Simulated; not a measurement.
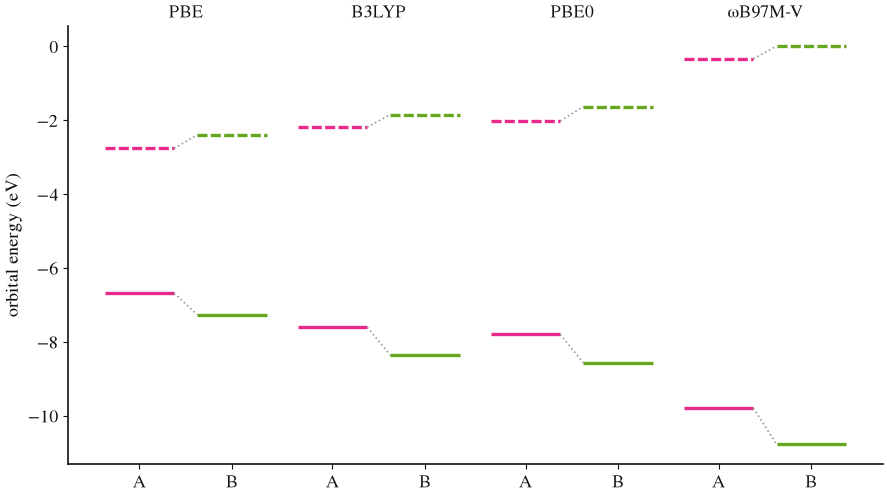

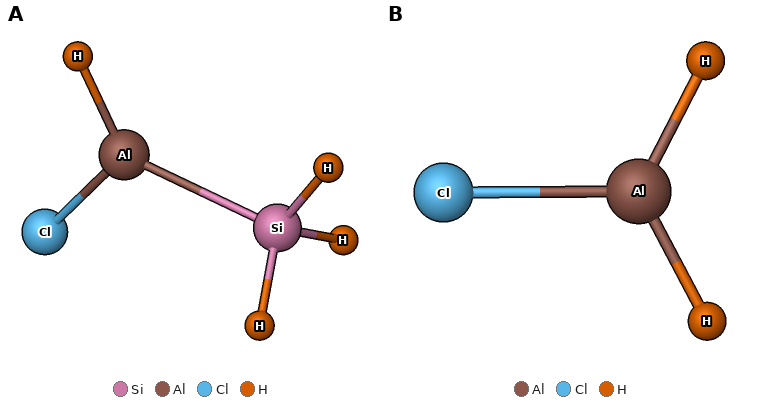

One change: A, AlSiH₄Cl (SMILES [SiH3][AlH][Cl]), becomes B, AlH₂Cl (SMILES [AlH2][Cl]). SiH₃ on Al is replaced by H. HOMO (solid) and LUMO (dashed) computed in def2-TZVPP at PBE0-D4/def2-TZVP geometries, both minima by their frequencies, gas phase. Empty levels above zero depend strongly on the basis.

**What does the change do to HOMO and LUMO?**

PBE: the HOMO falls by 0.58 eV, the LUMO rises by 0.36 eV, and the separation goes from 3.92 to 4.86 eV. B3LYP: the HOMO falls by 0.76 eV, the LUMO rises by 0.35 eV, and the separation goes from 5.41 to 6.52 eV. PBE0: the HOMO falls by 0.77 eV, the LUMO rises by 0.39 eV, and the separation goes from 5.78 to 6.94 eV. ωB97M-V: the HOMO falls by 0.98 eV, the LUMO rises by 0.35 eV, and the separation goes from 9.45 to 10.78 eV.

**Do the functionals agree on the effect?**

They agree on the direction for both levels; the HOMO shift lies between −0.98 and −0.58 eV and the LUMO shift between 0.35 and 0.39 eV, while the separations themselves differ by up to 5.9 eV between functionals.
